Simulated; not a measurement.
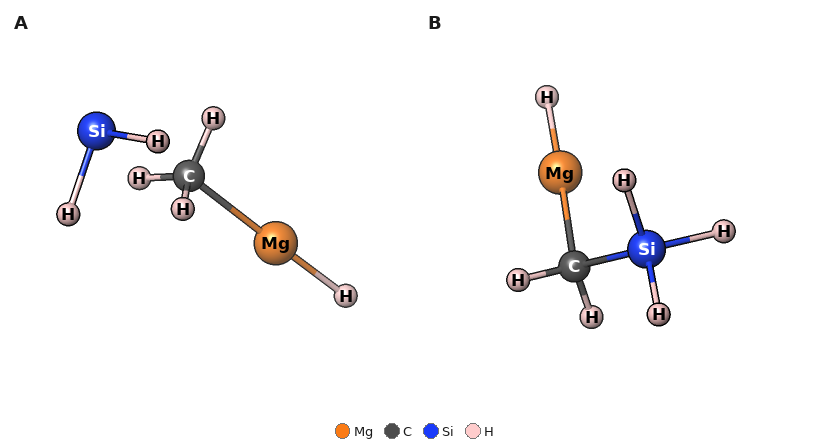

2 stationary structures of one formula. Geometries: PBE0-D4/def2-TZVP. Electronic energies: RHF-CCSD(T) (frozen core)/def2-TZVPP, without zero-point energy. No frequency run is at hand to confirm each as a minimum. Each is one conformer, not always the lowest.

Question: Rank them by energy, lowest first.

Answer: B is lowest; A lies 49.4 kcal/mol above it.

Give E(B) − E(A) in kcal/mol at these levels too: PBE0-D4/def2-TZVPP; PBE0-D4/def2-TZVP; ωB97M-V/def2-TZVPP; r2SCAN-D4/def2-TZVPP; B3LYP-D4/def2-TZVPP; PBE-D4/def2-TZVPP; RHF-CCSD(T) (frozen core)/def2-TZVPP.

| level | E(B) − E(A) (kcal/mol) |
| --- | --- |
| PBE0-D4/def2-TZVPP | −48.1 |
| PBE0-D4/def2-TZVP | −48.3 |
| ωB97M-V/def2-TZVPP | −47.8 |
| r2SCAN-D4/def2-TZVPP | −49.9 |
| B3LYP-D4/def2-TZVPP | −47.4 |
| PBE-D4/def2-TZVPP | −44.7 |
| RHF-CCSD(T) (frozen core)/def2-TZVPP | −49.4 |

Time and hardware: 14 timed runs behind this (inputs of 9 atoms) needed 2.2 to 63 s of wall time each (median 4.4 s), on 2 threads of Arm Neoverse V1. The hosts were shared with other jobs. The program was a development build.
